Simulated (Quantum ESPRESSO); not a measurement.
# Carriers in YSb (invented, zincblende type), part 4 of 5

How do electrons and holes move in YSb (invented, zincblende type)? Find the band edges, their curvature and the transport coefficients against doping.

Quantum ESPRESSO 7.5; DFT PBE, scalar-relativistic, plane waves, SSSP efficiency pseudopotentials.

So far, gap on the ground-state mesh (eV): step 2 (a first look on a coarse mesh) 1.60; step 3 (relaxation) 1.47. The relaxed cell has a = 6.950 Å (conventional setting).

## Step 5: Bands over the whole zone

Transport needs the bands over the whole zone. They are solved at fixed density on 16×16×16 points, with empty bands.

File nscf.in:

```
&CONTROL
  verbosity = 'high'
  calculation = 'nscf'
  prefix      = 'x'
  outdir      = './tmp'
  pseudo_dir  = './pseudo'
/
&SYSTEM
  nbnd = 21
  ibrav       = 0
  nat         = 2
  ntyp        = 2
  ecutwfc     = 45.0
  ecutrho     = 360.0
  occupations = 'fixed'
/
&ELECTRONS
  diago_full_acc = .true.
  diago_thr_init = 1.0d-9
  conv_thr         = 1.0d-12
  mixing_beta      = 0.7
  electron_maxstep = 100
/
ATOMIC_SPECIES
 Y      88.9058  Y.upf
 Sb    121.7600  Sb.upf
CELL_PARAMETERS angstrom
     0.000000000    3.474765714    3.474765714
     3.474765714    0.000000000    3.474765714
     3.474765714    3.474765714    0.000000000
ATOMIC_POSITIONS crystal
 Y      0.000000000   0.000000000   0.000000000
 Sb     0.250000000   0.250000000   0.250000000
K_POINTS automatic
 16 16 16 0 0 0
```

Started as:

```console
$ OMP_NUM_THREADS=1 mpirun -n 4 pw.x -nk 4 -in nscf.in > nscf.out
```

Output:

```text
[banner, memory and clock lines left out]
Program PWSCF v.7.5

     Atomic positions and unit cell read from directory:
     ./tmp/x.save/

     Message from routine setup:
     using ibrav=0 with symmetry is DISCOURAGED, use correct ibrav instead

     G-vector sticks info

     bravais-lattice index     =            0
     lattice parameter (alat)  =       9.2862  a.u.
     unit-cell volume          =     566.2434 (a.u.)^3
     number of atoms/cell      =            2
     number of atomic types    =            2
     number of electrons       =        26.00
     number of Kohn-Sham states=           21
     kinetic-energy cutoff     =      45.0000  Ry
     charge density cutoff     =     360.0000  Ry
     Exchange-correlation=  SLA  PW   PBX  PBC
                           (   1   4   3   4   0   0   0)

     celldm(1)=   9.286229  celldm(2)=   0.000000  celldm(3)=   0.000000
     celldm(4)=   0.000000  celldm(5)=   0.000000  celldm(6)=   0.000000

     crystal axes: (cart. coord. in units of alat)
               a(1) = (   0.000000   0.707107   0.707107 )
               a(2) = (   0.707107   0.000000   0.707107 )
               a(3) = (   0.707107   0.707107   0.000000 )

     reciprocal axes: (cart. coord. in units 2 pi/alat)
               b(1) = ( -0.707107  0.707107  0.707107 )
               b(2) = (  0.707107 -0.707107  0.707107 )
               b(3) = (  0.707107  0.707107 -0.707107 )

     PseudoPot. # 1 for Y  read from file:
     ./pseudo/Y.upf
     Pseudo is Ultrasoft + core correction, Zval = 11.0
     Using radial grid of  885 points,  6 beta functions with:
                l(1) =   0
                l(2) =   0
                l(3) =   1
                l(4) =   1
                l(5) =   2
                l(6) =   2
     Q(r) pseudized with  6 coefficients,  rinner =    1.200   1.200   1.200
                                                       1.200   1.200

     PseudoPot. # 2 for Sb read from file:
     ./pseudo/Sb.upf
     Pseudo is Ultrasoft + core correction, Zval = 15.0
     Using radial grid of  891 points,  6 beta functions with:
                l(1) =   0
                l(2) =   0
                l(3) =   1
                l(4) =   1
                l(5) =   2
                l(6) =   2
     Q(r) pseudized with  8 coefficients,  rinner =    1.350   1.350   1.350
                                                       1.350   1.350

     atomic species   valence    mass     pseudopotential
     Y                11.00    88.90580     Y ( 1.00)
     Sb               15.00   121.76000     Sb( 1.00)

     24 Sym. Ops. (no inversion) found

   Cartesian axes

     site n.     atom                  positions (alat units)
         1        Y      tau(   1) = (   0.0000000   0.0000000   0.0000000  )
         2        Sb     tau(   2) = (   0.3535534   0.3535534   0.3535534  )

   Crystallographic axes

     site n.     atom                  positions (cryst. coord.)
         1        Y      tau(   1) = (  0.0000000  0.0000000  0.0000000  )
         2        Sb     tau(   2) = (  0.2500000  0.2500000  0.2500000  )

     number of k points=   145
                       cart. coord. in units 2pi/alat
        k(    1) = (   0.0000000   0.0000000   0.0000000), wk =   0.0004883
        k(    2) = (   0.0441942   0.0441942  -0.0441942), wk =   0.0039062
        k(    3) = (   0.0883883   0.0883883  -0.0883883), wk =   0.0039062
        k(    4) = (   0.1325825   0.1325825  -0.1325825), wk =   0.0039062
        k(    5) = (   0.1767767   0.1767767  -0.1767767), wk =   0.0039062
        k(    6) = (   0.2209709   0.2209709  -0.2209709), wk =   0.0039062
        [...]

                       cryst. coord.
        k(    1) = (   0.0000000   0.0000000   0.0000000), wk =   0.0004883
        k(    2) = (   0.0000000   0.0000000   0.0625000), wk =   0.0039062
        k(    3) = (   0.0000000   0.0000000   0.1250000), wk =   0.0039062
        k(    4) = (  -0.0000000  -0.0000000   0.1875000), wk =   0.0039062
        k(    5) = (   0.0000000   0.0000000   0.2500000), wk =   0.0039062
        k(    6) = (   0.0000000   0.0000000   0.3125000), wk =   0.0039062
        [...]

     Dense  grid:    65427 G-vectors     FFT dimensions: (  60,  60,  60)

     Smooth grid:    23049 G-vectors     FFT dimensions: (  40,  40,  40)

     Dynamical RAM for                 wfc:       0.92 MB

     Dynamical RAM for     wfc (w. buffer):       0.92 MB

     Dynamical RAM for           str. fact:       2.00 MB

     Dynamical RAM for           local pot:       0.00 MB

     Dynamical RAM for          nlocal pot:       1.59 MB

     Dynamical RAM for                qrad:       3.05 MB

     Dynamical RAM for          rho,v,vnew:       7.94 MB

     Dynamical RAM for           G-vectors:       3.92 MB

     Dynamical RAM for          h,s,v(r/c):       0.08 MB

     Dynamical RAM for          <psi|beta>:       0.01 MB

     Dynamical RAM for                 psi:       1.85 MB

     Dynamical RAM for                hpsi:       1.85 MB

     Dynamical RAM for                spsi:       1.85 MB

     Dynamical RAM for      wfcinit/wfcrot:       1.86 MB

     Dynamical RAM for           addusdens:      47.42 MB

     Check: negative core charge=   -0.000004

     The potential is recalculated from file :
     ./tmp/x.save/charge-density

     negative rho (up, down):  4.255E-02 0.000E+00
     Starting wfcs are   22 randomized atomic wfcs

     Band Structure Calculation
     Davidson diagonalization with overlap

     Computing kpt #:     1  of    37 on this pool

     Computing kpt #:     2  of    37 on this pool

     Computing kpt #:     3  of    37 on this pool

     Computing kpt #:     4  of    37 on this pool

     Computing kpt #:     5  of    37 on this pool

     Computing kpt #:     6  of    37 on this pool

     Computing kpt #:     7  of    37 on this pool

     Computing kpt #:     8  of    37 on this pool

     Computing kpt #:     9  of    37 on this pool

     Computing kpt #:    10  of    37 on this pool

     Computing kpt #:    11  of    37 on this pool

     Computing kpt #:    12  of    37 on this pool

     Computing kpt #:    13  of    37 on this pool

     Computing kpt #:    14  of    37 on this pool

     Computing kpt #:    15  of    37 on this pool

     Computing kpt #:    16  of    37 on this pool

[...]
Computing kpt #:    30  of    37 on this pool

     Computing kpt #:    31  of    37 on this pool

     Computing kpt #:    32  of    37 on this pool

     Computing kpt #:    33  of    37 on this pool

     Computing kpt #:    34  of    37 on this pool

     Computing kpt #:    35  of    37 on this pool

     Computing kpt #:    36  of    37 on this pool

     Computing kpt #:    37  of    37 on this pool

     ethr =  1.00E-09,  avg # of iterations = 27.7

     End of band structure calculation

          k = 0.0000 0.0000 0.0000 (  2891 PWs)   bands (ev):

   -37.1504 -21.4864 -21.4864 -21.4864 -21.4623 -21.4623 -17.1022 -17.1022
   -17.1022  -2.6496   4.7351   4.7351   4.7351   8.0042   8.0042   8.0561
    11.3880  11.3880  11.3880  12.3846  12.3846

          k = 0.0442 0.0442-0.0442 (  2846 PWs)   bands (ev):

   -37.1504 -21.4863 -21.4863 -21.4860 -21.4622 -21.4622 -17.1037 -17.1024
   -17.1024  -2.6310   4.6612   4.7457   4.7457   7.9864   7.9864   8.1841
    11.1934  11.3772  11.3772  12.2968  12.4036

          k = 0.0884 0.0884-0.0884 (  2842 PWs)   bands (ev):

   -37.1503 -21.4860 -21.4860 -21.4851 -21.4622 -21.4622 -17.1083 -17.1032
   -17.1032  -2.5774   4.4751   4.7753   4.7753   7.9451   7.9451   8.5211
    10.7066  11.2945  11.2945  12.1041  12.5046

          k = 0.1326 0.1326-0.1326 (  2869 PWs)   bands (ev):

   -37.1502 -21.4857 -21.4857 -21.4837 -21.4623 -21.4623 -17.1151 -17.1043
   -17.1043  -2.4956   4.2440   4.8176   4.8176   7.9085   7.9085   8.9530
    10.1076  11.0786  11.0786  11.9369  12.7347

     [... levels at further points cut ...]
          k =-0.7071 0.3536 0.0000 (  2872 PWs)   bands (ev):

   -37.1494 -21.4827 -21.4822 -21.4766 -21.4627 -21.4620 -17.1406 -17.1217
   -17.1185  -1.9400   4.1183   4.1868   5.1726   6.7970   7.9229   8.4303
     8.9669   9.7275  12.8653  12.8792  13.1153

     highest occupied, lowest unoccupied level (ev):     5.2493    6.7178

     XML data file, pseudopotentials, collected wavefunctions
```

The job ended after 8 s (4 MPI ranks of AMD EPYC 9R45 (Zen 5), shared host; peak memory 0.12 GiB).

This step gave:

- gap on the band mesh: 1.468 eV

## Step 6: Bands along a path

Eigenvalues along a path through the zone show the dispersion between the points of the mesh.

A path through the symmetry points, for the eye.

bands.in, as its differences from nscf.in of step 5:

```diff
@@ -2,3 +2,3 @@
   verbosity = 'high'
-  calculation = 'nscf'
+  calculation = 'bands'
   prefix      = 'x'
@@ -33,3 +33,12 @@
  Sb     0.250000000   0.250000000   0.250000000
-K_POINTS automatic
- 16 16 16 0 0 0
+K_POINTS crystal
+ 50
+   0.000000000  0.000000000  0.000000000 1
+  -0.062500000 -0.062500000  0.000000000 1
+  -0.125000000 -0.125000000  0.000000000 1
+  -0.187500000 -0.187500000  0.000000000 1
+  -0.250000000 -0.250000000  0.000000000 1
+  -0.312500000 -0.312500000  0.000000000 1
+  -0.375000000 -0.375000000  0.000000000 1
+  -0.437500000 -0.437500000  0.000000000 1
+      [... 42 more points cut here ...]
```

Started as:

```console
$ OMP_NUM_THREADS=1 mpirun -n 4 pw.x -nk 4 -in bands.in > bands.out
```

Output:

```text
[banner, memory and clock lines left out]
Program PWSCF v.7.5

     Atomic positions and unit cell read from directory:
     ./tmp/x.save/

     Message from routine setup:
     using ibrav=0 with symmetry is DISCOURAGED, use correct ibrav instead

     G-vector sticks info

     bravais-lattice index     =            0
     lattice parameter (alat)  =       9.2862  a.u.
     unit-cell volume          =     566.2434 (a.u.)^3
     number of atoms/cell      =            2
     number of atomic types    =            2
     number of electrons       =        26.00
     number of Kohn-Sham states=           21
     kinetic-energy cutoff     =      45.0000  Ry
     charge density cutoff     =     360.0000  Ry
     Exchange-correlation=  SLA  PW   PBX  PBC
                           (   1   4   3   4   0   0   0)

     celldm(1)=   9.286229  celldm(2)=   0.000000  celldm(3)=   0.000000
     celldm(4)=   0.000000  celldm(5)=   0.000000  celldm(6)=   0.000000

     crystal axes: (cart. coord. in units of alat)
               a(1) = (   0.000000   0.707107   0.707107 )
               a(2) = (   0.707107   0.000000   0.707107 )
               a(3) = (   0.707107   0.707107   0.000000 )

     reciprocal axes: (cart. coord. in units 2 pi/alat)
               b(1) = ( -0.707107  0.707107  0.707107 )
               b(2) = (  0.707107 -0.707107  0.707107 )
               b(3) = (  0.707107  0.707107 -0.707107 )

     PseudoPot. # 1 for Y  read from file:
     ./pseudo/Y.upf
     Pseudo is Ultrasoft + core correction, Zval = 11.0
     Using radial grid of  885 points,  6 beta functions with:
                l(1) =   0
                l(2) =   0
                l(3) =   1
                l(4) =   1
                l(5) =   2
                l(6) =   2
     Q(r) pseudized with  6 coefficients,  rinner =    1.200   1.200   1.200
                                                       1.200   1.200

     PseudoPot. # 2 for Sb read from file:
     ./pseudo/Sb.upf
     Pseudo is Ultrasoft + core correction, Zval = 15.0
     Using radial grid of  891 points,  6 beta functions with:
                l(1) =   0
                l(2) =   0
                l(3) =   1
                l(4) =   1
                l(5) =   2
                l(6) =   2
     Q(r) pseudized with  8 coefficients,  rinner =    1.350   1.350   1.350
                                                       1.350   1.350

     atomic species   valence    mass     pseudopotential
     Y                11.00    88.90580     Y ( 1.00)
     Sb               15.00   121.76000     Sb( 1.00)

     24 Sym. Ops. (no inversion) found

   Cartesian axes

     site n.     atom                  positions (alat units)
         1        Y      tau(   1) = (   0.0000000   0.0000000   0.0000000  )
         2        Sb     tau(   2) = (   0.3535534   0.3535534   0.3535534  )

   Crystallographic axes

     site n.     atom                  positions (cryst. coord.)
         1        Y      tau(   1) = (  0.0000000  0.0000000  0.0000000  )
         2        Sb     tau(   2) = (  0.2500000  0.2500000  0.2500000  )

     number of k points=    50
                       cart. coord. in units 2pi/alat
        k(    1) = (   0.0000000   0.0000000   0.0000000), wk =   0.0400000
        k(    2) = (   0.0000000   0.0000000  -0.0883883), wk =   0.0400000
        k(    3) = (   0.0000000   0.0000000  -0.1767767), wk =   0.0400000
        k(    4) = (   0.0000000   0.0000000  -0.2651650), wk =   0.0400000
        k(    5) = (   0.0000000   0.0000000  -0.3535534), wk =   0.0400000
        k(    6) = (  -0.0000000  -0.0000000  -0.4419417), wk =   0.0400000
        [...]

                       cryst. coord.
        k(    1) = (   0.0000000   0.0000000   0.0000000), wk =   0.0400000
        k(    2) = (  -0.0625000  -0.0625000   0.0000000), wk =   0.0400000
        k(    3) = (  -0.1250000  -0.1250000   0.0000000), wk =   0.0400000
        k(    4) = (  -0.1875000  -0.1875000   0.0000000), wk =   0.0400000
        k(    5) = (  -0.2500000  -0.2500000   0.0000000), wk =   0.0400000
        k(    6) = (  -0.3125000  -0.3125000  -0.0000000), wk =   0.0400000
        [...]

     Dense  grid:    65427 G-vectors     FFT dimensions: (  60,  60,  60)

     Smooth grid:    23049 G-vectors     FFT dimensions: (  40,  40,  40)

     Dynamical RAM for                 wfc:       0.92 MB

     Dynamical RAM for     wfc (w. buffer):       0.92 MB

     Dynamical RAM for           str. fact:       2.00 MB

     Dynamical RAM for           local pot:       0.00 MB

     Dynamical RAM for          nlocal pot:       1.59 MB

     Dynamical RAM for                qrad:       3.05 MB

     Dynamical RAM for          rho,v,vnew:       7.94 MB

     Dynamical RAM for           G-vectors:       3.92 MB

     Dynamical RAM for          h,s,v(r/c):       0.08 MB

     Dynamical RAM for          <psi|beta>:       0.01 MB

     Dynamical RAM for                 psi:       1.85 MB

     Dynamical RAM for                hpsi:       1.85 MB

     Dynamical RAM for                spsi:       1.85 MB

     Dynamical RAM for      wfcinit/wfcrot:       1.86 MB

     Dynamical RAM for           addusdens:      47.42 MB

     Check: negative core charge=   -0.000004

     The potential is recalculated from file :
     ./tmp/x.save/charge-density

     negative rho (up, down):  4.255E-02 0.000E+00
     Starting wfcs are   22 randomized atomic wfcs

     Band Structure Calculation
     Davidson diagonalization with overlap

     Computing kpt #:     1  of    13 on this pool

     Computing kpt #:     2  of    13 on this pool

     Computing kpt #:     3  of    13 on this pool

     Computing kpt #:     4  of    13 on this pool

     Computing kpt #:     5  of    13 on this pool

     Computing kpt #:     6  of    13 on this pool

     Computing kpt #:     7  of    13 on this pool

     Computing kpt #:     8  of    13 on this pool

     Computing kpt #:     9  of    13 on this pool

     Computing kpt #:    10  of    13 on this pool

     Computing kpt #:    11  of    13 on this pool

     Computing kpt #:    12  of    13 on this pool

     Computing kpt #:    13  of    13 on this pool

     ethr =  1.00E-09,  avg # of iterations = 28.4

     End of band structure calculation

          k = 0.0000 0.0000 0.0000 (  2891 PWs)   bands (ev):

   -37.1504 -21.4864 -21.4864 -21.4864 -21.4623 -21.4623 -17.1022 -17.1022
   -17.1022  -2.6496   4.7351   4.7351   4.7351   8.0042   8.0042   8.0561
    11.3880  11.3880  11.3880  12.3846  12.3846

          k = 0.0000 0.0000-0.0884 (  2846 PWs)   bands (ev):

   -37.1503 -21.4861 -21.4861 -21.4860 -21.4623 -21.4622 -17.1038 -17.1028
   -17.1028  -2.6248   4.6398   4.7483   4.7483   7.9350   8.0237   8.2276
    11.2459  11.2459  11.3940  12.1467  12.4699

          k = 0.0000 0.0000-0.1768 (  2858 PWs)   bands (ev):

   -37.1502 -21.4857 -21.4857 -21.4851 -21.4624 -21.4621 -17.1084 -17.1045
   -17.1045  -2.5533   4.4081   4.7881   4.7881   7.7470   8.0802   8.6844
    10.8846  10.8846  11.2335  11.7744  12.7109

          k = 0.0000 0.0000-0.2652 (  2878 PWs)   bands (ev):

   -37.1501 -21.4851 -21.4851 -21.4836 -21.4625 -21.4620 -17.1152 -17.1072
   -17.1072  -2.4438   4.1332   4.8534   4.8534   7.4904   8.1680   9.3182
    10.4148  10.4148  10.5603  11.8402  13.0929

     [... levels at further points cut ...]
          k = 0.0000 0.0000-0.7071 (  2874 PWs)   bands (ev):

   -37.1494 -21.4821 -21.4821 -21.4773 -21.4632 -21.4616 -17.1440 -17.1184
   -17.1184  -1.9389   3.4276   5.2493   5.2493   6.7178   7.8995   8.6000
     8.7622   8.7622  12.1082  12.7948  14.8462

     XML data file, pseudopotentials, collected wavefunctions
```

Wall time 4.2 s (4 MPI ranks); peak memory 0.12 GiB.

Electronic bands along the path, in eV, zero at the Fermi or highest occupied level of the dense run; v1 is the highest filled band, c1 the lowest empty one:

| point | v3 | v2 | v1 | c1 | c2 | c3 | c4 |
| --- | --- | --- | --- | --- | --- | --- | --- |
| Γ | -0.51 | -0.51 | -0.51 | 2.75 | 2.75 | 2.81 | 6.14 |
| X | -1.82 | 0.00 | 0.00 | 1.47 | 2.65 | 3.35 | 3.51 |
| U | -1.47 | -0.67 | -0.07 | 1.65 | 2.87 | 2.91 | 3.99 |
| jump to K | -1.47 | -0.67 | -0.07 | 1.65 | 2.87 | 2.91 | 3.99 |
| Γ | -0.51 | -0.51 | -0.51 | 2.75 | 2.75 | 2.81 | 6.14 |
| L | -1.67 | -0.29 | -0.29 | 2.79 | 2.99 | 2.99 | 4.34 |
| W | -1.13 | -1.06 | -0.08 | 1.55 | 2.67 | 3.18 | 3.72 |
| X | -1.82 | 0.00 | 0.00 | 1.47 | 2.65 | 3.35 | 3.51 |

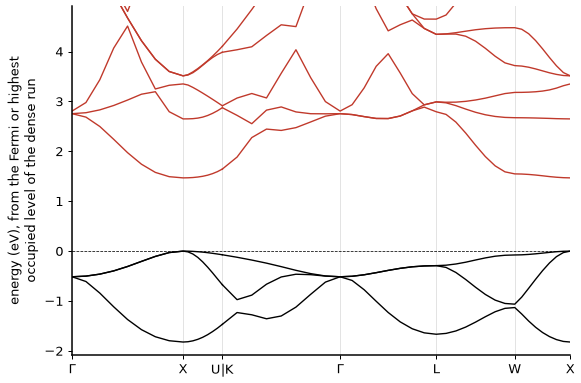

Electronic bands along the path; lines of filled and empty bands in two colours.

The path shows a direct gap of 1.47 eV (valence top at X, conduction bottom at X).

(Continued in part 5 of 5.)

[Launcher and loader lines and one remark on files are left out of these logs.]

[Logs are printed without paths, hosts, clocks, repeated set-up lines and the standing remarks that a program may print on its own settings, such as how far it seeks lower states.]

[Hosts, paths, dates, database ids (printed as entryN), source tags and the programs' standing remarks are cut or masked in the printed files.]
